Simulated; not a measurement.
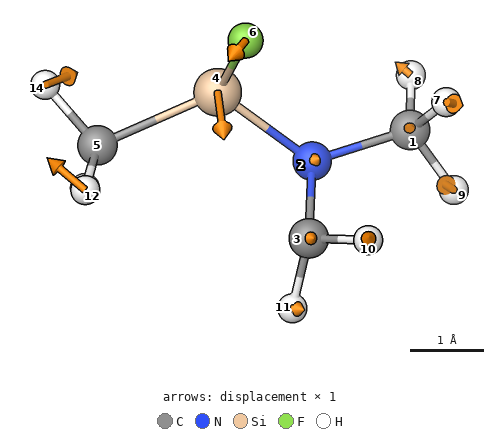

A relaxation of C$_{3}$H$_{8}$FNSi. The starting structure is drawn; orange arrows show the displacements, at their true length. The two geometries are superimposed by the best rigid fit.

The picture is a ball-and-stick view, seen at a tilt.

The run was meant to prepare an end point of a later path (inversion) calculation, from a guessed geometry; whether the relaxed structure still is that end point isn't judged here.

Computed with an electronic-structure code, RHF/6-31G*. (no spin polarisation; force threshold 0.015 eV/Å; at most 40 steps)

Q: What did the optimiser do to the structure, and how much energy did it gain?

A: Over 13 accepted moves (14 points after the start) the energy falls by 370.2 kJ/mol. Largest force component: 3.5 eV/Å at the start, 0.014 eV/Å at the end. The line search rejected the trial step at point 7 of the run, counted from 0. The largest move after the best rigid fit is that of the Si atom, 0.92 Å. Largest moves by element: Si 0.92 Å, H 0.76 Å, F 0.53 Å, C 0.19 Å, N 0.19 Å. Some distances before and after: C–Si 2.420 → 1.824 Å, C–N 1.440 → 1.496 Å, F–Si 1.649 → 1.597 Å, C–Si 1.808 → 1.860 Å. New bonds form: C–Si (2.42 → 1.82 Å). Among the angles between lasting bonds that change: C–N–Si 101.6° → 70.4°, C–N–Si 128.2° → 151.7°, N–Si–F 108.1° → 119.9°.

Cost: the run behind this (14 atoms in its input) took 58 s on 2 threads of Arm Neoverse N1. Command: `dft run input.yaml --threads 2 --pin off --max-ram 3072MiB --backend cpu --events-out ev --progress --plain --runs-dir out`. The host was shared, so the time is rough. The program was a development build.
